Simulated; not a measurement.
# Arsenene bilayer (AA') in a perpendicular field

What dipole does a perpendicular field induce in the arsenene bilayer (AA'), and does the gap follow? A positive field points along +c.

Calculated with an electronic-structure code; plane-wave DFT, PBE-D3(BJ), built-in PAW.

### 1. Set-up

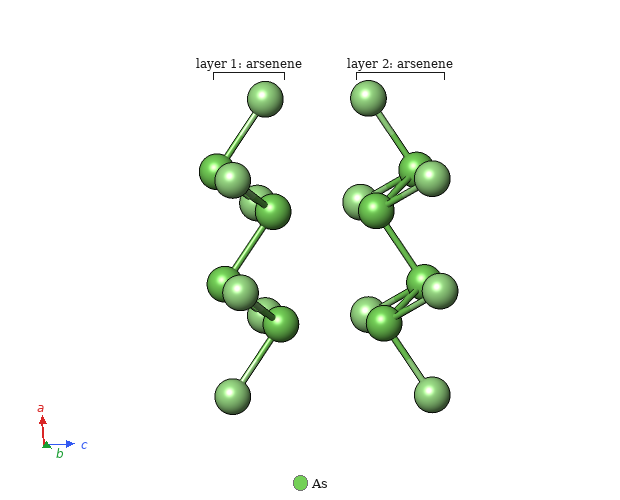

The starting structure, seen from the side, with the c axis across the page (arsenic green). 2×1×1 cells are drawn. Some periodic images of atoms are drawn too.

The cell holds 4 atoms: 4 As. Cell: a = 3.610 Å, b = 3.610 Å, c = 23.800 Å, α = 90.0°, β = 90.0°, γ = 120.0°. Regions: layer 1: arsenene, 2 atoms (2 As); layer 2: arsenene, 2 atoms (2 As). Vacuum lies along c.

### 2. Relaxation

The starting cell is a guess, so the in-plane lattice and the atoms are relaxed first, with the slab cut off from its images along the normal. The program lengthens the vector along the normal by itself, so c and the volume that it reports differ from the typed ones.

File input.yaml:

```yaml
crystal:
  lattice:
    - [3.61, 0.0, 0.0]
    - [-1.805, 3.1263517077, 0.0]
    - [0.0, 0.0, 23.8]
  atoms:
    - { symbol: As, position: [0.6666666667, 0.3333333333, 0.3781512605] }
    - { symbol: As, position: [0.3333333333, 0.6666666667, 0.4369747899] }
    - { symbol: As, position: [0.3333333333, 0.6666666667, 0.5630252101] }
    - { symbol: As, position: [0.6666666667, 0.3333333333, 0.6218487395] }
  periodic: [true, true, false]
kpoints:
  mp_grid: { grid: [12, 12, 1] }
hamiltonian:
  xc: pbe
  dispersion: d3bj
scf:
  occupations: { method: fermi_dirac, width: 0.05 }
  convergence: { dr2_threshold: 1.0e-09 }
relax:
  f_tol: 0.004
  max_steps: 90
  cell: {}
output:
  write_potential: true
  write_density: true
  volumetric_format: npy
```

The run is started by

```console
dft run input.yaml --threads 4 --pin off --max-ram 6144MiB --backend cpu --events-out ev --progress --plain --runs-dir out
```

Numbers of over 12 decimals in the logs are rounded to 6 here.

The program printed:

```text
Warning: crystal.periodic: the lattice vector that does not repeat stood 0.000° off the slab's normal, 23.800 Å along it as the deck builds it. The run solves the slab on a vector along the normal, 35.400 Å long, with every atom where it was (on the deck's vector they left 18.00 Å outside them, and the widest stretch free of ions among them is 3.00 Å). A fractional position that the run reports is one of the run's ce [...]
Warning: relax.cell: scf.convergence.dr2_threshold = 1e-9 eV is looser than the 1.60230732251e-10 eV advised for a relaxation that steers and ends on the stress (1e-10 eV for each atom of the cell: 4, times the square of relax.cell.stress_2d_tol = 0.05 N/m over 15.8 Å (the atoms' height at the walk's start and 5 Å past either face), 3.165e-2 GPa, over a crystal's default 0.05). What an SCF threshold leaves in a stress goes as its square root, and in the free energy as the threshold itself, and one threshold admits the most on a small cell: [figures from the program's tests cut] Set scf.convergence.dr2_threshold to 1.60230732251e-10 eV or tighter. [rest of the remark cut]
crystal.periodic: the lattice vector that does not repeat stood 0.000° off the slab's normal, 23.800 Å along it as the deck builds it. The run solves the slab on a vector along the normal, 35.400 Å long, with every atom where it was (on the deck's vector they left 18.00 Å outside them, and the widest stretch free of ions among them is 3.00 Å). A fractional position that the run reports is one of the run's cell, which [...]
Engine: dft, aarch64-unknown-linux-gnu
Pseudopotentials: kind: paw
Pseudopotential: As, paw, valence charge 15, recommended cutoff 420 eV (normal), As.paw
Functional definition: PBE
  parameter kappa = 0.804
  parameter beta = 0.066725
  exchange = pbe_x(kappa = kappa, mu = beta*pi^2/3)
  correlation = pbe_c(beta = beta)
Crystal: 4 atoms, lattice volume = 399.529 Å³
Basis set: ecut = 420 eV, 7727 PW (Γ), exchange–correlation on 50×50×480 points (8 copies of the dense FFT grid, shifted against one another)
Bands: 36, of which v1, the nominal top of the filled ones, is band 30 counted from 1 (29 counted from 0)
Symmetry: 12 space group operations
Space group: P-6m2 (ITA 187), of the structure as read, at distance tolerance 7.4e-5 Å
k-points: 19 of 144 (time reversal used)
Non-local potential: As, projectors of the file, l = 0: 2, l = 1: 2, l = 2: 3, l = 3: 1
PAW form: soft (Blöchl's): semilocal exchange-correlation on the pseudo side does not see the compensation charge
PAW one-centre angular grid: As, 590 points (default); XC on 64 Gauss nodes
Initial density: superposition of atomic densities (neutral atoms: chi_scale 0, normalization atom), corrected by the library's trained network
Initial wavefunctions: pseudopotential atomic-orbital guess
Functional: x = pbe(κ = 0.804, μ = 0.219515), c = pbe(β = 0.066725)
SCF iter   1: F=—  HF=-19425.270424 eV  |F-HF|=—  |Δ(HF+E_count)|=         —  Δρ=1.32e-3  dr2=3.79e-2  ethr=1.77e-3  ⟨swp⟩=10.8  Hψ=3475  notcnv=0
preconditioner: auto → LDOS  [insulator: Δε(μ)=0.307 eV  Ē_g=8.767 eV  σ=0.050 eV  W_gap=0.91  n_scr=22 (ndim 8)  ℏωp=8.3 eV  f_vac=0.732  D(μ)=0.21/eV (n_scr^D=2)  ε∞_Penn≈1.9  β→1.0]
SCF iter   2: F=—  HF=-19425.286613 eV  |F-HF|=—  |Δ(HF+E_count)|=   1.62e-2  Δρ=2.12e-3  dr2=1.77e-1  ethr=6.32e-5  ⟨swp⟩=5.0  Hψ=1946  notcnv=0  defer=15
SCF iter   3: F=—  HF=-19425.268802 eV  |F-HF|=—  |Δ(HF+E_count)|=   1.78e-2  Δρ=9.78e-4  dr2=2.84e-2  ethr=6.32e-5  ⟨swp⟩=3.2  Hψ=1015  notcnv=0  defer=15
SCF iter   4: F=—  HF=-19425.265438 eV  |F-HF|=—  |Δ(HF+E_count)|=   3.36e-3  Δρ=1.58e-4  dr2=6.79e-4  ethr=4.73e-5  ⟨swp⟩=2.1  Hψ=842  notcnv=0  defer=15
SCF iter   5: F=—  HF=-19425.265265 eV  |F-HF|=—  |Δ(HF+E_count)|=   1.74e-4  Δρ=4.24e-5  dr2=4.25e-5  ethr=1.13e-6  ⟨swp⟩=3.1  Hψ=1031  notcnv=0  defer=15
SCF iter   6: F=—  HF=-19425.265272 eV  |F-HF|=—  |Δ(HF+E_count)|=   7.22e-6  Δρ=4.38e-6  dr2=1.79e-7  ethr=7.08e-8  ⟨swp⟩=2.9  Hψ=895  notcnv=0  defer=15
SCF iter   7: F=—  HF=-19425.265292 eV  |F-HF|=—  |Δ(HF+E_count)|=   2.00e-5  Δρ=1.26e-6  dr2=1.33e-8  ethr=2.98e-10  ⟨swp⟩=3.6  Hψ=1518  notcnv=0  defer=15
SCF iter   8: F=-19425.265292 eV  HF=-19425.265292 eV  |F-HF|=4.84e-10  |Δ(HF+E_count)|=   2.46e-8  Δρ=3.68e-7  dr2=9.40e-10  ethr=1.67e-12  ⟨swp⟩=8.9  Hψ=5228  notcnv=0
SCF 1 converged in 8 iterations: F = -19425.265292 eV  dr2 = 9.40e-10
  greatest PAW one-centre occupation: 0.999 electrons in one spin orbital (limit 2), on the As atom at site 3 (counted from 0), in its partial waves of l = 2
relax step   1: F+E_penalty+E_count = -19425.26529183 eV  Δ(F+E_penalty+E_count) = +0.000e0 eV  max|allowed force component| = 8.311e-1 eV/Å  Δτ_max = 0.0000 Å  P = -0.544 N/m  Ω = 399.529 Å³  fix = [c, alpha, beta]  reactions: c -0.000 N/m  (8 SCF iters, accepted)
Crystal: 4 atoms, lattice volume = 400.798 Å³
Initial density: handed on by an earlier stage of this run
Initial wavefunctions: those handed on with the density
iter 1 solved again at ethr=1.12e-4 eV; its pass at ethr=3.10e-3 eV (dr2=6.71e-2 eV) is discarded
SCF iter   1: F=—  HF=-19425.429689 eV  |F-HF|=—  |Δ(HF+E_count)|=         —  Δρ=6.27e-3  dr2=6.65e-2  ethr=1.12e-4  ⟨swp⟩=2.0  Hψ=3703  notcnv=0
preconditioner: auto → Resta (q_TF=auto, 1.988 Å⁻¹)  ε∞=1.9  [insulator: Δε(μ)=0.771 eV  Ē_g=8.833 eV  σ=0.050 eV  W_gap=1.00  n_scr=22 (ndim 8)  ℏωp=8.3 eV  f_vac=0.720  D(μ)=0.00/eV (n_scr^D=0)  ε∞_Penn≈1.9  vacuum switching on, ρ_ref=5.7e-3 e/Å³]
SCF iter   2: F=—  HF=-19425.433435 eV  |F-HF|=—  |Δ(HF+E_count)|=   3.75e-3  Δρ=3.20e-3  dr2=1.89e-2  ethr=1.11e-4  ⟨swp⟩=2.2  Hψ=951  notcnv=0
SCF iter   3: F=—  HF=-19425.443886 eV  |F-HF|=—  |Δ(HF+E_count)|=   1.05e-2  Δρ=1.56e-3  dr2=5.89e-2  ethr=3.16e-5  ⟨swp⟩=3.1  Hψ=1162  notcnv=0  recentre
SCF iter   4: F=—  HF=-19425.437390 eV  |F-HF|=—  |Δ(HF+E_count)|=   6.50e-3  Δρ=2.57e-4  dr2=3.81e-4  ethr=3.16e-5  ⟨swp⟩=2.3  Hψ=947  notcnv=0
SCF iter   5: F=—  HF=-19425.437472 eV  |F-HF|=—  |Δ(HF+E_count)|=   8.15e-5  Δρ=8.27e-5  dr2=3.42e-5  ethr=6.34e-7  ⟨swp⟩=4.1  Hψ=1578  notcnv=0
SCF iter   6: F=—  HF=-19425.437507 eV  |F-HF|=—  |Δ(HF+E_count)|=   3.59e-5  Δρ=2.91e-5  dr2=4.03e-6  ethr=5.70e-8  ⟨swp⟩=2.6  Hψ=1278  notcnv=0
SCF iter   7: F=—  HF=-19425.437534 eV  |F-HF|=—  |Δ(HF+E_count)|=   2.61e-5  Δρ=6.90e-6  dr2=1.97e-7  ethr=6.72e-9  ⟨swp⟩=3.0  Hψ=1003  notcnv=0
SCF iter   8: F=—  HF=-19425.437534 eV  |F-HF|=—  |Δ(HF+E_count)|=   3.30e-7  Δρ=9.48e-7  dr2=4.75e-9  ethr=3.29e-10  ⟨swp⟩=3.6  Hψ=1514  notcnv=0
[...]
SCF iter   3: F=—  HF=-19425.464376 eV  |F-HF|=—  |Δ(HF+E_count)|=   4.89e-4  Δρ=1.50e-4  dr2=5.28e-4  ethr=2.25e-6  ⟨swp⟩=2.9  Hψ=966  notcnv=0
SCF iter   4: F=—  HF=-19425.464330 eV  |F-HF|=—  |Δ(HF+E_count)|=   4.63e-5  Δρ=6.22e-5  dr2=1.19e-4  ethr=8.80e-7  ⟨swp⟩=2.5  Hψ=843  notcnv=0
SCF iter   5: F=—  HF=-19425.464316 eV  |F-HF|=—  |Δ(HF+E_count)|=   1.41e-5  Δρ=1.84e-5  dr2=2.64e-6  ethr=1.99e-7  ⟨swp⟩=2.8  Hψ=936  notcnv=0
SCF iter   6: F=—  HF=-19425.464340 eV  |F-HF|=—  |Δ(HF+E_count)|=   2.36e-5  Δρ=6.33e-6  dr2=3.99e-7  ethr=4.41e-9  ⟨swp⟩=3.3  Hψ=1378  notcnv=0
SCF iter   7: F=—  HF=-19425.464340 eV  |F-HF|=—  |Δ(HF+E_count)|=   3.14e-7  Δρ=1.54e-6  dr2=1.35e-8  ethr=6.65e-10  ⟨swp⟩=2.9  Hψ=931  notcnv=0
SCF iter   8: F=-19425.464340 eV  HF=-19425.464340 eV  |F-HF|=5.06e-10  |Δ(HF+E_count)|=   2.69e-8  Δρ=2.48e-7  dr2=6.10e-10  ethr=1.67e-12  ⟨swp⟩=9.1  Hψ=5481  notcnv=0
SCF 3 converged in 8 iterations: F = -19425.464340 eV  dr2 = 6.10e-10
relax step   3: F+E_penalty+E_count = -19425.46433987 eV  Δ(F+E_penalty+E_count) = -2.681e-2 eV  max|allowed force component| = 4.046e-1 eV/Å  Δτ_max = 0.0542 Å  P = -0.668 N/m  Ω = 399.946 Å³  energy of the carried Pulay correction = -1.265e-5 eV  fix = [c, alpha, beta]  reactions: c -0.000 N/m  (8 SCF iters, accepted)
[...]
relax step   4: F+E_penalty+E_count = -19425.50963559 eV  Δ(F+E_penalty+E_count) = -4.530e-2 eV  max|allowed force component| = 1.908e-1 eV/Å  Δτ_max = 0.2000 Å  P = -0.420 N/m  Ω = 391.770 Å³  energy of the carried Pulay correction = +2.378e-4 eV  fix = [c, alpha, beta]  reactions: c -0.000 N/m  (9 SCF iters, accepted)
[...]
relax step   5: F+E_penalty+E_count = -19425.51226708 eV  Δ(F+E_penalty+E_count) = -2.631e-3 eV  max|allowed force component| = 1.009e-2 eV/Å  Δτ_max = 0.0541 Å  P = -0.237 N/m  Ω = 392.010 Å³  energy of the carried Pulay correction = +2.304e-4 eV  fix = [c, alpha, beta]  reactions: c -0.000 N/m  (8 SCF iters, accepted)
[...]
relax step   6: F+E_penalty+E_count = -19425.51280405 eV  Δ(F+E_penalty+E_count) = -5.370e-4 eV  max|allowed force component| = 3.078e-3 eV/Å  Δτ_max = 0.0149 Å  P = -0.037 N/m  Ω = 390.779 Å³  energy of the carried Pulay correction = +2.685e-4 eV  fix = [c, alpha, beta]  reactions: c -0.000 N/m  (8 SCF iters, accepted)
[...]
relax step   7: F+E_penalty+E_count = -19425.51283506 eV  Δ(F+E_penalty+E_count) = -3.101e-5 eV  max|allowed force component| = 8.716e-4 eV/Å  Δτ_max = 0.0055 Å  P = +0.004 N/m  Ω = 390.557 Å³  energy of the carried Pulay correction = +2.754e-4 eV  fix = [c, alpha, beta]  reactions: c +0.000 N/m  (7 SCF iters, accepted)
Basis set: ecut = 420 eV, 7517 PW (Γ), exchange–correlation on 48×48×480 points (8 copies of the dense FFT grid, shifted against one another)
Initial wavefunctions: pseudopotential atomic-orbital guess (no wavefunctions were taken with the density)
iter 1 solved again at ethr=1.27e-7 eV; its pass at ethr=3.10e-3 eV (dr2=7.64e-5 eV) is discarded
SCF iter   1: F=—  HF=-19425.512588 eV  |F-HF|=—  |Δ(HF+E_count)|=         —  Δρ=7.15e-6  dr2=6.00e-8  ethr=1.27e-7  ⟨swp⟩=5.9  Hψ=5943  notcnv=0
preconditioner: auto → Resta (q_TF=auto, 1.997 Å⁻¹)  ε∞=1.9  [insulator: Δε(μ)=1.271 eV  Ē_g=8.815 eV  σ=0.050 eV  W_gap=1.00  n_scr=22 (ndim 8)  ℏωp=8.4 eV  f_vac=0.707  D(μ)=0.00/eV (n_scr^D=0)  ε∞_Penn≈1.9  vacuum switching on, ρ_ref=5.6e-3 e/Å³]
SCF iter   2: F=—  HF=-19425.512572 eV  |F-HF|=—  |Δ(HF+E_count)|=   1.58e-5  Δρ=4.33e-6  dr2=2.84e-8  ethr=1.00e-10  ⟨swp⟩=4.3  Hψ=1907  notcnv=0
SCF iter   3: F=—  HF=-19425.512572 eV  |F-HF|=—  |Δ(HF+E_count)|=   1.64e-8  Δρ=1.62e-6  dr2=1.46e-8  ethr=4.73e-11  ⟨swp⟩=2.0  Hψ=872  notcnv=0
SCF iter   4: F=—  HF=-19425.512572 eV  |F-HF|=—  |Δ(HF+E_count)|=   3.38e-9  Δρ=1.02e-6  dr2=2.82e-8  ethr=2.43e-11  ⟨swp⟩=2.9  Hψ=870  notcnv=0
SCF iter   5: F=-19425.512572 eV  HF=-19425.512572 eV  |F-HF|=4.00e-10  |Δ(HF+E_count)|=   3.08e-9  Δρ=2.37e-7  dr2=7.21e-10  ethr=1.67e-12  ⟨swp⟩=11.8  Hψ=4808  notcnv=0
SCF 8 converged in 5 iterations: F = -19425.512572 eV  dr2 = 7.21e-10
relax step   8: F+E_penalty+E_count = -19425.51257248 eV  Δ(F+E_penalty+E_count) = +2.626e-4 eV  max|allowed force component| = 8.511e-4 eV/Å  Δτ_max = 0.0000 Å  P = +0.002 N/m  Ω = 390.557 Å³  fix = [c, alpha, beta]  reactions: c +0.000 N/m  stress off target by 1.99e-3 N/m on what of the cell is left free  SCF on the basis re-selected at this cell (its energy is not comparable with the rows above)  (5 SCF iters)
basis re-selected at this cell: Δ(F+E_penalty+E_count) = +2.626e-4 eV, ΔP = -0.002 N/m vs the last step (what re-selecting the basis moved, of the pressure what is left beyond the Pulay correction that the steps carried, after the strain that the cell walked since its last selection, with what the two solves' SCF thresholds leave and, on support functions, any second-order correction that the steps lacked; it is no measure of the basis error at this ecutwfc). The dense FFT grid was sized anew with the basis: this SCF ran on 24×24×240 points, the steps before it on 25×25×240, so part of this shift can come from that change (see relax.cell in the input reference). [rest of the remark cut]
SCF converged after 5 iterations
Free energy (F): -19425.512572 eV
Harris-Foulkes:  -19425.512572 eV  (|F-HF|=4.00e-10)
Internal energy: -19425.512572 eV  (E = F + TS)
E sigma→0 (E₀):  -19425.512572 eV
Entropy (-TS):   -0.000000 eV (-0.000 meV/atom)
Fermi energy:    -4.610390 eV
--- Per-component energies (eV) ---
  E_band       = -1829.204791
  E_kinetic    = 409.104538
  E_local      = -176505.858866  (includes V_loc(G=0)·N_el)
  E_nonlocal   = -2682.946813
  E_hartree    = 88166.738730
  E_xc         = -315.884130
  E_vxc        = -315.222410  (∫ρ·V_xc dr)
  E_paw        = -7338.200969  (= ΣΔE_a)
  E_vpaw       = 932.246783  (= ΣTr[D̂ρ^β])
  E_aug_tail   = 0.000028  (compensation charges beyond the density's cutoff)
  E_ewald      = 78842.547550
  E_disp       = -1.012640  (pairwise vdW)
  E_smearing   = -0.000000  (= −TS)
  E_closure    = -0.000000  (closes the sum)
  Σ components = -19425.512572   (vs F -19425.512572, Δ=0.00e0)
--- Forces (eV/Å), atoms counted from 1 ---
  atom   1  As    -0.00000000     0.00000000     0.00085109
  atom   2  As     0.00000000    -0.00000000    -0.00068733
  atom   3  As     0.00000000    -0.00000000     0.00068733
  atom   4  As    -0.00000000     0.00000000    -0.00085109
  max |Σ_I F_I| component: 2.31e-18 eV/Å
--- 2D stress c σ (N/m, compression-positive) ---
        0.001986      -0.000000      -0.000000
        0.000000       0.001986      -0.000000
       -0.000000      -0.000000       0.000000
  P = ½ c Tr σ = 0.0020 N/m
--- Band table (eV; the first three rows and the last of 19) ---
  k-point 0: bands = [... 26 lower, -5.2863, -5.2863, -5.2567, -5.2567, -3.3404, -2.9302, -1.8022, -1.8022, ... 2 higher]
  k-point 1: bands = [... 26 lower, -6.1603, -5.5015, -5.4714, -5.3842, -2.7192, -2.4199, -1.9242, -1.7287, ... 2 higher]
  k-point 2: bands = [... 26 lower, -6.2950, -5.9762, -5.9454, -5.3347, -3.1246, -2.8843, -1.2411, -1.1919, ... 2 higher]
  k-point 18: bands = [... 26 lower, -7.7225, -7.4537, -7.3391, -7.1085, -3.6436, -3.2204, -1.1820, -1.1725, ... 2 higher]
  the weakly bound empty levels are not read free of the cell's end (no_gap_told)
--- Relaxed structure (7 steps of the walk, 7 accepted, 1 SCFs on fresh bases) ---
  F+E_penalty+E_count = -19425.51257248 eV   max|allowed force component| = 8.511e-4 eV/Å   (the final SCF, on the basis selected at the relaxed cell)
  cell:  # Å, volume = 390.5573 Å³
    - [3.569237, -2.262792058870629e-18, 0]
    - [-1.784619, 3.091050, 0]
    - [0, 0, 35.4000000004]
  atoms:
    - { symbol: As, position: [0.666667, 0.333333, 0.242336] }
    - { symbol: As, position: [0.333333, 0.666667, 0.281848] }
    - { symbol: As, position: [0.333333, 0.666667, 0.390468] }
    - { symbol: As, position: [0.666667, 0.333333, 0.429981] }
```

The job ended after 41 s (4 threads of Arm Neoverse V2, shared host; peak memory 0.77 GiB).

The steps of the relaxation:

```csv
step,energy less that of the first step (eV),largest force component (eV/Å),volume (Å³)
1,0.0000,0.8311,399.53
2,-0.1722,0.4871,400.80
3,-0.1990,0.4046,399.95
4,-0.2443,0.1908,391.77
5,-0.2470,0.0101,392.01
6,-0.2475,0.0031,390.78
7,-0.2475,0.0009,390.56
8*,-0.2473,0.0009,390.56
```

Relaxation steps marked * repeat the geometry before them on a plane-wave basis chosen anew for their cell, so energy and pressure can jump there.

Forces are held to the 12 operations that the run works with; a distortion that breaks them can't arise in this run.

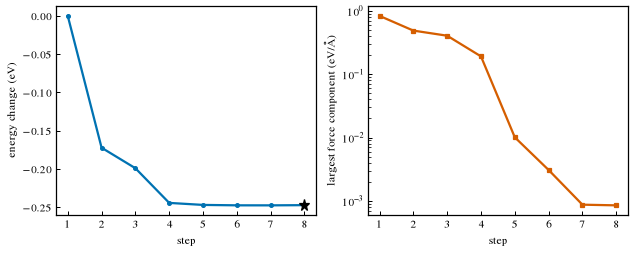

Energy and largest force along the relaxation. Stars mark steps on a basis chosen anew.

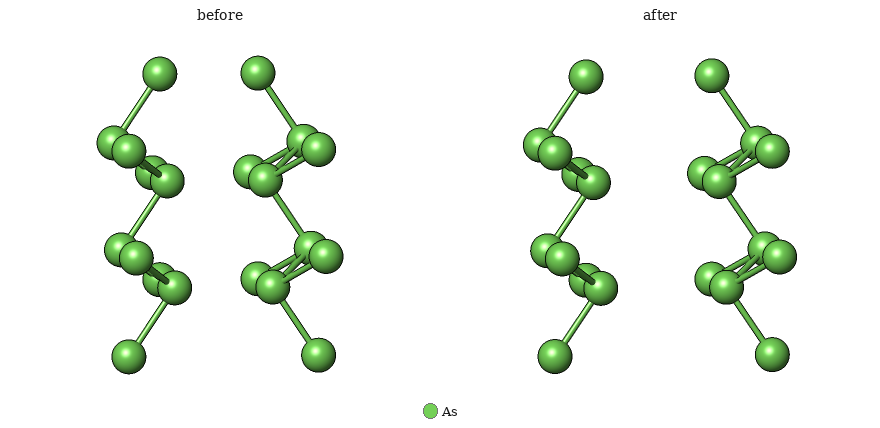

Before and after, at one scale.

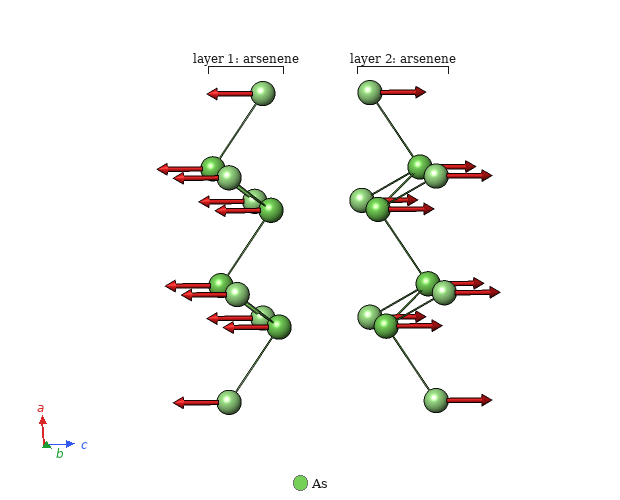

Displacements in the relaxation, exaggerated, measured against the changing cell; the longest in the cell stands for 0.42 Å. 2×1×1 cells are drawn. Some periodic images of atoms are drawn too.

| cell as run | before | after | change |
| --- | --- | --- | --- |
| a (Å) | 3.610 | 3.569 | -1.1 % |
| b (Å) | 3.610 | 3.569 | -1.1 % |

The atoms that moved most (Å, along periodic axes as changes of fractional coordinates times the final cell, across vacuum about the mean position):

```
atom     dx     dy      dz  length
 As2  0.000  0.000  -0.423   0.423
 As3  0.000  0.000   0.423   0.423
 As1  0.000  0.000  -0.421   0.421
 As4  0.000  0.000   0.421   0.421
```

The lattice constant a goes from 3.610 to 3.569 Å.

(Part 1 of 3 ends here.)

[Logs are printed without paths, hosts, clocks, repeated set-up lines and the standing remarks that a program may print on its own settings, such as how far it seeks lower states.]

[Hosts, paths, dates, database ids (printed as entryN), source tags and the programs' standing remarks are cut or masked in the printed files.]

[Maps of the electrostatic potential energy from the program leave out the sawtooth potential of an applied field or a dipole correction, so their vacuum need not be flat; planar profiles and work functions include it.]
